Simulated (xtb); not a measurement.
# C₃H₉PSi: single-point calculation

C₃H₉PSi, SMILES P[SiH]1CCC1, computed with GFN2-xTB (xtb 6.7.1 later snapshot).

The geometry comes from this level: GFN2-xTB.

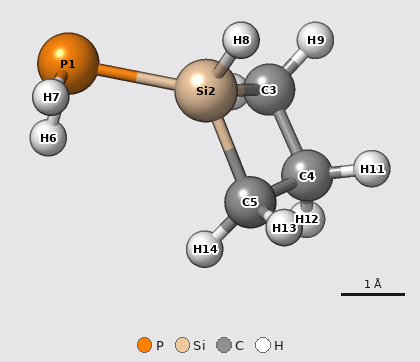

*The structure as given in the input (ball-and-stick view, seen at a tilt; atoms are numbered from 1 in the order of the input).*

Bond lengths as drawn: C–C 1.54 Å, C–H 1.09 Å, C–Si 1.92 Å, H–P 1.38 Å, H–Si 1.47 Å and P–Si 2.25 Å.

### Summary

| quantity | value |
| --- | --- |
| outcome | converged |
| electrons treated | 30 |
| total energy | −15.221497 hartree |
| dispersion energy | −0.009329 hartree |
| basis functions | 41 |
| HOMO | −10.28 eV |
| LUMO | −5.87 eV |
| dipole moment | 1.56 D |
| hardware | 1 thread of Arm Neoverse V1, 24 GiB of memory available, shared host |
| peak memory | 0.074 GiB |

Settings noted for this run: method = gfn2-xtb; task = energy; x = {"broyden_damping": 0.2}.

### The input (coord)
```
$coord
     -1.882677446181      1.352231322998      4.751470675975  p
     -0.845860310644     -0.992805414095      1.370127029399  si
      2.564150481243     -0.766454018887      0.177558666670  c
      1.624786521953     -0.286765939412     -2.532516465917  c
     -1.191415629793      0.243944745428     -2.028564303002  c
     -1.734655198839      3.648418639770      3.509580461394  h
     -4.451325475601      1.164959464048      4.312449502702  h
     -1.805501031251     -3.570297361778      1.766175830598  h
      3.757304659071     -2.427013056379      0.359463703426  h
      3.617086980624      0.833104659303      0.927855527191  h
      1.848756862244     -1.974971670108     -3.685721833470  h
      2.593856975923      1.265549585662     -3.474582733566  h
     -2.466111489898     -0.741093894294     -3.301540512334  h
     -1.628377001590      2.251174040483     -2.151774446328  h
$end
```

### File xcontrol
```
$chrg 0
$spin 0
$scc
   broydamp=0.2
$end
```

Launch command:
```bash
xtb coord --gfn 2 -I xcontrol -P 1 | tee run.log
```

### What the program printed
```
* xtb version 6.7.1
   ID    Z sym.   atoms
    1   15 p      1
    2   14 si     2
    3    6 c      3-5
    4    1 h      6-14

           -------------------------------------------------
          |                Calculation Setup                |
           -------------------------------------------------

          program call               : xtb coord --gfn 2 -I xcontrol -P 1
          coordinate file            : coord
          omp threads                :                     1

molecular fragmentation (1/2 indicates fragments):
11111112111211
# atoms in fragment 1/2:    12     2
 fragment masses (1/2) :      102.15        2.02
CMA distance (Bohr)    :   2.621
constraining FC (au)   :  0.0500

           -------------------------------------------------
          |                 G F N 2 - x T B                 |
           -------------------------------------------------

      * Hamiltonian:
        H0-scaling (s, p, d)           1.850000    2.230000    2.230000
        zeta-weighting                 0.500000
      * Dispersion:
        s8                             2.700000
        a1                             0.520000
        a2                             5.000000
        s9                             5.000000
      * Repulsion:
        kExp                           1.500000    1.000000
        rExp                           1.000000
      * Coulomb:
        alpha                          2.000000
        third order                    shell-resolved
        anisotropic                    true
        a3                             3.000000
        a5                             4.000000
        cn-shift                       1.200000
        cn-exp                         4.000000
        max-rad                        5.000000

          ...................................................
          :                      SETUP                      :
          :.................................................:
          :  # basis functions                  41          :
          :  # atomic orbitals                  39          :
          :  # shells                           21          :
          :  # electrons                        30          :
          :  max. iterations                   250          :
          :  Hamiltonian                  GFN2-xTB          :
          :  restarted?                      false          :
          :  GBSA solvation                  false          :
          :  PC potential                    false          :
          :  electronic temp.          300.0000000     K    :
          :  accuracy                    1.0000000          :
          :  -> integral cutoff          0.2500000E+02      :
          :  -> integral neglect         0.1000000E-07      :
          :  -> SCF convergence          0.1000000E-05 Eh   :
          :  -> wf. convergence          0.1000000E-03 e    :
          :  Broyden damping             0.2000000          :
          :  net charge                          0          :
          :  unpaired electrons                  0          :
          ...................................................

 iter      E             dE          RMSdq      gap      omega  full diag
   1    -15.2772681 -0.152773E+02  0.568E+00    4.01       0.0  T
   2    -15.3843064 -0.107038E+00  0.356E+00    4.49       1.0  T
   3    -15.4018898 -0.175834E-01  0.185E+00    4.27       1.0  T
   4    -15.4049733 -0.308344E-02  0.138E+00    4.45       1.0  T
   5    -15.3943979  0.105753E-01  0.109E+00    4.18       1.0  T
   6    -15.4044194 -0.100215E-01  0.475E-01    4.34       1.0  T
   7    -15.4061644 -0.174497E-02  0.174E-01    4.41       1.0  T
   8    -15.4061631  0.126700E-05  0.932E-02    4.41       1.0  T
   9    -15.4061696 -0.646374E-05  0.363E-02    4.41       1.0  T
  10    -15.4061702 -0.620714E-06  0.185E-02    4.41       1.4  T
  11    -15.4061711 -0.870018E-06  0.100E-02    4.41       2.7  T
  12    -15.4061713 -0.183158E-06  0.536E-03    4.41       5.0  T
  13    -15.4061713  0.126964E-07  0.292E-03    4.41       9.1  T
  14    -15.4061713  0.707665E-09  0.237E-03    4.41      11.3  T
  15    -15.4061713 -0.276261E-07  0.784E-04    4.41      34.1  T
  16    -15.4061713 -0.155392E-08  0.405E-04    4.41      66.1  T

   *** convergence criteria satisfied after 16 iterations ***

         #    Occupation            Energy/Eh            Energy/eV
      -------------------------------------------------------------
         1        2.0000           -0.7508108             -20.4306
       ...           ...                  ...                  ...
         9        2.0000           -0.4654182             -12.6647
        10        2.0000           -0.4488930             -12.2150
        11        2.0000           -0.4369920             -11.8912
        12        2.0000           -0.4301364             -11.7046
        13        2.0000           -0.4108227             -11.1791
        14        2.0000           -0.3878316             -10.5534
        15        2.0000           -0.3777359             -10.2787 (HOMO)
        16                         -0.2156904              -5.8692 (LUMO)
        17                         -0.2046632              -5.5692
        18                         -0.1925629              -5.2399
        19                         -0.1586606              -4.3174
        20                         -0.1290907              -3.5127
       ...                                ...                  ...
        39                          0.9845097              26.7899
      -------------------------------------------------------------
                  HL-Gap            0.1620455 Eh            4.4095 eV
             Fermi-level           -0.2967131 Eh           -8.0740 eV

 SCC (total)                   0 d,  0 h,  0 min,  0.009 sec
 SCC setup                      ...        0 min,  0.000 sec (  0.782%)
 Dispersion                     ...        0 min,  0.000 sec (  0.558%)
 classical contributions        ...        0 min,  0.000 sec (  0.114%)
 integral evaluation            ...        0 min,  0.001 sec ( 11.082%)
 iterations                     ...        0 min,  0.006 sec ( 63.994%)
 molecular gradient             ...        0 min,  0.002 sec ( 22.416%)
 printout                       ...        0 min,  0.000 sec (  0.914%)

         :::::::::::::::::::::::::::::::::::::::::::::::::::::
         ::                     SUMMARY                     ::
         :::::::::::::::::::::::::::::::::::::::::::::::::::::
         :: total energy             -15.221497488534 Eh    ::
         :: gradient norm              0.000589566715 Eh/a0 ::
         :: HOMO-LUMO gap              4.409482617787 eV    ::
         ::.................................................::
         :: SCC energy               -15.406147752059 Eh    ::
         :: -> isotropic ES            0.019005439613 Eh    ::
         :: -> anisotropic ES          0.002148707501 Eh    ::
         :: -> anisotropic XC          0.006386963716 Eh    ::
         :: -> dispersion             -0.009328619786 Eh    ::
         :: repulsion energy           0.184650263526 Eh    ::
         :: add. restraining           0.000000000000 Eh    ::
         :: total charge              -0.000000000000 e     ::
         :::::::::::::::::::::::::::::::::::::::::::::::::::::

           -------------------------------------------------
          |                Property Printout                |
           -------------------------------------------------

    * Orbital Energies and Occupations

         #    Occupation            Energy/Eh            Energy/eV
      -------------------------------------------------------------
         1        2.0000           -0.7508108             -20.4306
       ...           ...                  ...                  ...
         3        2.0000           -0.5927633             -16.1299
         4        2.0000           -0.5762280             -15.6800
         5        2.0000           -0.5375973             -14.6288
         6        2.0000           -0.5086474             -13.8410
         7        2.0000           -0.4912766             -13.3683
         8        2.0000           -0.4660411             -12.6816
         9        2.0000           -0.4654182             -12.6647
        10        2.0000           -0.4488930             -12.2150
        11        2.0000           -0.4369920             -11.8912
        12        2.0000           -0.4301364             -11.7046
        13        2.0000           -0.4108227             -11.1791
        14        2.0000           -0.3878316             -10.5534
        15        2.0000           -0.3777359             -10.2787 (HOMO)
        16                         -0.2156904              -5.8692 (LUMO)
        17                         -0.2046632              -5.5692
        18                         -0.1925629              -5.2399
        19                         -0.1586606              -4.3174
        20                         -0.1290907              -3.5127
        21                         -0.0731964              -1.9918
        22                         -0.0494170              -1.3447
        23                         -0.0246332              -0.6703
        24                          0.0507207               1.3802
        25                          0.0652463               1.7754
        26                          0.1013665               2.7583
       ...                                ...                  ...
        39                          0.9845097              26.7899
      -------------------------------------------------------------
                  HL-Gap            0.1620455 Eh            4.4095 eV
             Fermi-level           -0.2967131 Eh           -8.0740 eV

     #   Z          covCN         q      C6AA      α(0)
     1  15          2.882    -0.261   172.526    23.602
     2  14          3.899     0.486    97.084    18.844
     3   6          3.721    -0.159    23.708     6.954
     4   6          4.109    -0.061    21.591     6.600
     5   6          3.720    -0.156    23.644     6.945
     6   1          0.977     0.046     2.365     2.403
     7   1          0.977     0.027     2.616     2.527
     8   1          0.916    -0.061     4.370     3.270
     9   1          0.925     0.017     2.774     2.605
    10   1          0.925     0.027     2.634     2.538
    11   1          0.925     0.020     2.737     2.587
    12   1          0.925     0.023     2.686     2.563
    13   1          0.925     0.025     2.662     2.551
    14   1          0.925     0.028     2.614     2.528

 Mol. C6AA /au·bohr⁶  :       2714.986188
 Mol. C8AA /au·bohr⁸  :      95286.220048
 Mol. α(0) /au        :         86.517826

Wiberg/Mayer (AO) data.
largest (>0.10) Wiberg bond orders for each atom

 ---------------------------------------------------------------------------
     #   Z sym  total        # sym  WBO       # sym  WBO       # sym  WBO
 ---------------------------------------------------------------------------
     1  15      3.058 --     7      0.981     6      0.974     2      0.923
     2  14      3.548 --     1      0.923     5      0.869     3      0.869
                             8      0.861
     3   6      3.983 --     4      1.028     9      0.989    10      0.982
                             2      0.869
     4   6      3.995 --     3      1.028     5      1.025    11      0.989
                            12      0.982
     5   6      3.986 --     4      1.025    13      0.985    14      0.981
                             2      0.869
     6   1      0.998 --     1      0.974
     7   1      0.999 --     1      0.981
     8   1      0.996 --     2      0.861
     9   1      1.000 --     3      0.989
    10   1      0.999 --     3      0.982
    11   1      1.000 --     4      0.989
    12   1      0.999 --     4      0.982
    13   1      0.999 --     5      0.985
    14   1      0.999 --     5      0.981
 ---------------------------------------------------------------------------

Topologies differ in total number of bonds
Writing topology from bond orders to xtbtopo.mol

molecular dipole:
                 x           y           z       tot (Debye)
 q only:       -0.181      -0.302      -0.226
   full:       -0.148      -0.049      -0.595       1.565
molecular quadrupole (traceless):
                xx          xy          yy          xz          yz          zz
 q only:        1.526       0.756       2.484       1.557      -1.808      -4.010
  q+dip:        2.663       0.518       4.370       1.594      -1.642      -7.034
   full:        3.479       0.100       3.528       0.637      -1.618      -7.007

           -------------------------------------------------
          | TOTAL ENERGY              -15.221497488534 Eh   |
          | GRADIENT NORM               0.000589566715 Eh/α |
          | HOMO-LUMO GAP               4.409482617787 eV   |
           -------------------------------------------------

------------------------------------------------------------------------
------------------------------------------------------------------------
 total:
 *  cpu-time:     0 d,  0 h,  0 min,  0.017 sec
 * ratio c/w:     1.000 speedup
 SCF:
 *  cpu-time:     0 d,  0 h,  0 min,  0.009 sec
 * ratio c/w:     1.000 speedup
```

### Standard error
```
normal termination of xtb
```

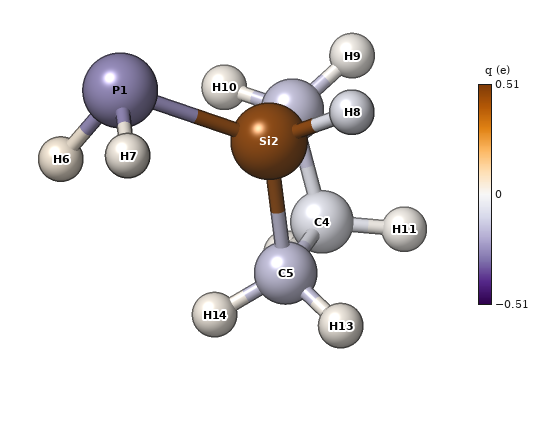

*Mulliken charges, as the colour of each atom (ball-and-stick view, seen at a tilt; atoms are numbered from 1 in the order of the input).*

By element: P −0.26, Si +0.49, C −0.16 to −0.06 and H −0.06 to +0.05 e.
